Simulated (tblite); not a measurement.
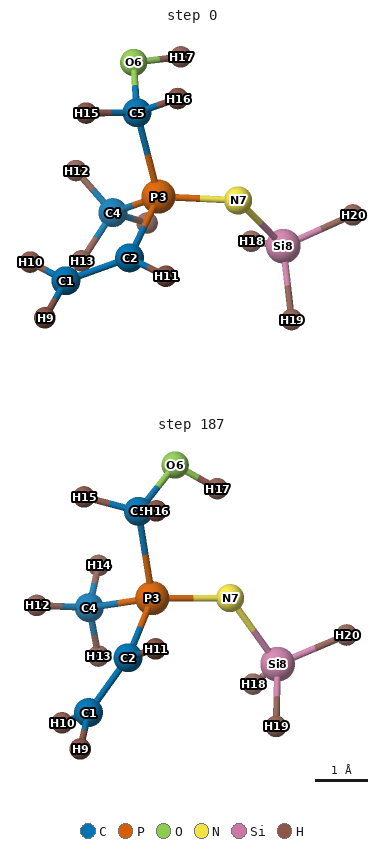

The structure of C4H12NOPSi before (top) and after (bottom) a relaxation, at one scale.

The picture is a ball-and-stick view, seen at a tilt.

Theory: tblite, GFN2-xTB geometry optimisation, gas phase. 

**Describe what moved and what it gained.**

The atom that moves furthest after the best rigid fit is H14 (1.62 Å). By element the largest moves are H 1.62 Å, O 0.82 Å, C 0.64 Å, N 0.51 Å, Si 0.25 Å, P 0.23 Å. Some distances before and after: N7–Si8 1.763 → 1.720 Å, C4–H13 1.131 → 1.089 Å, O6–H17 1.015 → 0.975 Å, P3–C5 1.816 → 1.849 Å. Among the angles between lasting bonds that change: C2–P3–N7 109.1° → 116.2°, P3–C4–H14 113.4° → 106.5°, P3–C2–H11 119.4° → 112.9°. Among other motions, groups turn about P3–C4 by about 60°, C2–P3 by about 45°, P3–C5 by about 45°. The energy falls by 14.9 kcal/mol in 187 geometry steps.

Timing: the GFN2-xTB geometry optimisation behind this (20 atoms in its input) took 1.4 s on one thread of Intel Xeon 6975P-C, with a peak memory of 0.18 GiB. The host was shared with other jobs.
